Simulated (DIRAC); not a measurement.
# ClGe+ at BLYP/cc-pVDZ (ECP-SF, core potential, basis special Ge:cc-pVDZ-PP)

What is the energy change on altering one bond length of ClGe+ at BLYP/cc-pVDZ (ECP-SF, core potential, basis special Ge:cc-pVDZ-PP)? 

The calculation is run with DIRAC 26.1 (patched).

**1. Starting point**

ClGe+: 2 atoms, total charge +1, spin state singlet. The shape was relaxed beforehand at B3LYP/ECP-SO.

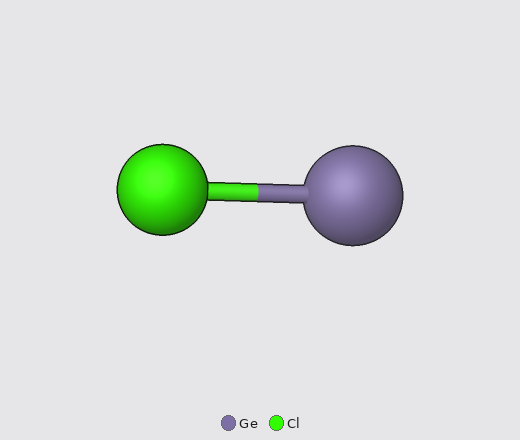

The structure, seen from a chosen angle (germanium purple, chlorine green).

**2. The energy at BLYP/cc-pVDZ (ECP-SF, core potential, basis special Ge:cc-pVDZ-PP)**

ClGe.mol

```
DIRAC
ClGe

C   2  1           A
       32.    1
Ge        0.00000000      0.00000000      0.00000000
LARGE BASIS cc-pVDZ-PP
ECPLIB ECPDS10MDFSF
       17.    1
Cl        0.00000000      0.00000000      2.09903357
LARGE BASIS cc-pVDZ
FINISH
```

dft.inp

```
**DIRAC
.TITLE
 ClGe, ECP-SF
.WAVE FUNCTION
.PROPERTIES
**HAMILTONIAN
.ECP
.DFT
BLYP
**WAVE FUNCTION
.SCF
**PROPERTIES
.DIPOLE
*END OF INPUT
```

The run is started by

```sh
pam --inp=dft.inp --mol=ClGe.mol --noarch --mw=122 --aw=276
```

What it wrote (excerpt; [...] marks lines left out):

```text
[...]
   for large components
[...]
                                   TOTAL ENERGY
[... 6 lines left out ...]
   Other contributions to the total energy
[... 3 lines left out ...]
   Total energy                             :    -754.51354736027690
[... 41 lines left out ...]
* HOMO - LUMO gap:
    E(LUMO) :    -0.37829946 au (symmetry E1 )
  - E(HOMO) :    -0.54236270 au (symmetry E1 )
  ------------------------------------------
    gap     :     0.16406324 au
[...]
* Dipole moment:
          Electronic               Nuclear                  Total
          contribution             contribution             contribution
----------------------------------------------------------------------------
x         0.00000000 Debye         0.00000000 Debye         0.00000000 Debye
y         0.00000000 Debye         0.00000000 Debye         0.00000000 Debye
z       -47.26661399 Debye        45.12311960 Debye        -2.14349439 Debye
----------------------------------------------------------------------------
[...]
```

Wall time 2 s (1 thread of Arm Neoverse V1, shared host); peak memory 0.073 GiB.

**3. The distorted shape at the same level**

mol.mol

```
DIRAC
ClGe
basis from the library
C   2  1           A
       32.    1
Ge        0.00000000      0.00000000     -0.20460000
LARGE BASIS cc-pVDZ-PP
ECPLIB ECPDS10MDFSF
       17.    1
Cl        0.00000000      0.00000000      2.04600000
LARGE BASIS cc-pVDZ
FINISH
```

calc.inp

```
# DIRAC input
**DIRAC
.TITLE
 ClGe ECP-SF BLYP
.WAVE FUNCTION
.PROPERTIES
**HAMILTONIAN
.ECP
.DFT
BLYP
**WAVE FUNCTION
.SCF
**PROPERTIES
.DIPOLE
*END OF INPUT
```

The run is started by

```sh
pam --inp=calc.inp --mol=mol.mol --noarch --mw=122 --aw=276
```

What it wrote (excerpt; [...] marks lines left out):

```text
[...]
   for large components
[...]
                                   TOTAL ENERGY
[... 6 lines left out ...]
   Other contributions to the total energy
[... 3 lines left out ...]
   Total energy                             :    -754.50922995815688
[... 41 lines left out ...]
* HOMO - LUMO gap:
    E(LUMO) :    -0.38771878 au (symmetry E1 )
  - E(HOMO) :    -0.51974262 au (symmetry E1 )
  ------------------------------------------
    gap     :     0.13202383 au
[...]
* Dipole moment:
          Electronic               Nuclear                  Total
          contribution             contribution             contribution
----------------------------------------------------------------------------
x         0.00000000 Debye         0.00000000 Debye         0.00000000 Debye
y         0.00000000 Debye         0.00000000 Debye         0.00000000 Debye
z       -51.30431507 Debye        48.38135723 Debye        -2.92295784 Debye
----------------------------------------------------------------------------
[...]
```

It took 2.3 s on 1 thread of Arm Neoverse V1, shared host; peak memory 0.073 GiB.

**4. Outcome**

Level: BLYP/cc-pVDZ (ECP-SF, core potential, basis special Ge:cc-pVDZ-PP).

| quantity | value |
| --- | --- |
| first shape: total energy | -754.51355 Eh |
| first shape: HOMO energy | -14.76 eV |
| first shape: LUMO energy | -10.29 eV |
| first shape: HOMO–LUMO gap | 4.46 eV |
| distorted shape: total energy | -754.50923 Eh |
| distorted shape: HOMO energy | -14.14 eV |
| distorted shape: LUMO energy | -10.55 eV |
| distorted shape: HOMO–LUMO gap | 3.59 eV |
| energy change with the Ge1–Cl2 bond stretched from 2.099 to 2.251 Å | 0.117 eV |

In words: With the Ge1–Cl2 bond stretched from 2.099 to 2.251 Å the energy rises by 0.12 eV (2.7 kcal/mol). The first shape isn't relaxed at this level, so the change isn't measured from a minimum.
